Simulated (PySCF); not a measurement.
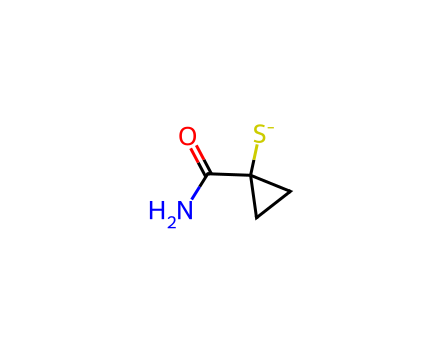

The species has charge −1 and is a spin singlet. Computed geometry: GFN2-xTB optimisation. No frequency run is at hand to confirm it as a minimum. Level of theory: PBE0/def2-SVPD, gas phase (PySCF 2.14.0).

What does the calculation give?

The species is C₄H₆NOS⁻ (`NC(=O)C1([S-])CC1`).
- HOMO energy (Kohn–Sham orbital): −0.60 eV
- mean static polarisability: 95.3 bohr³

Timing: the TDDFT PBE0/def2-SVPD run behind this (13 atoms in its input) needed 41 s (wall time) on one thread of Arm Neoverse N1, with a peak memory of 0.82 GiB. The host was shared with other jobs, which can slow a run.
